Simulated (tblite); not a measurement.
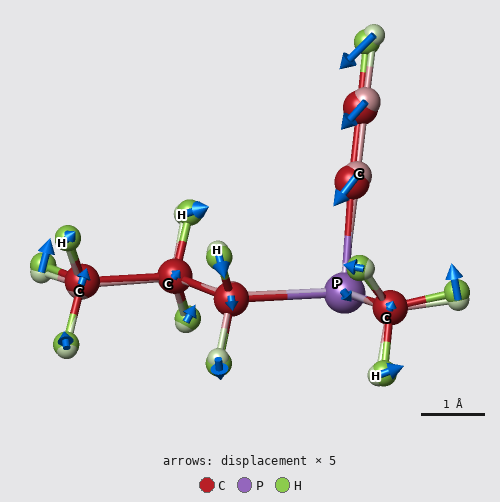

A relaxation of C6H11P. The starting structure is drawn faded, the final one solid; blue arrows show the displacements, 5 times their true length. The two geometries are superimposed by the best rigid fit.

A ball-and-stick model, seen at a tilt.

The calculation used tblite, GFN2-xTB geometry optimisation, gas phase. 

**What happened in the run?**

After 65 geometry steps the energy has fallen by 11.1 kJ/mol. The largest move after the best rigid fit is that of an H atom, 0.16 Å. By element the largest moves are H 0.16 Å, C 0.13 Å, P 0.05 Å. Some distances before and after: C–P 1.843 → 1.770 Å, C–P 1.841 → 1.868 Å, C–H 1.074 → 1.051 Å, C–H 1.106 → 1.093 Å. Bond angles that change, for instance: C–C–P 178.6° → 174.3°, C–P–C 99.9° → 97.1°.
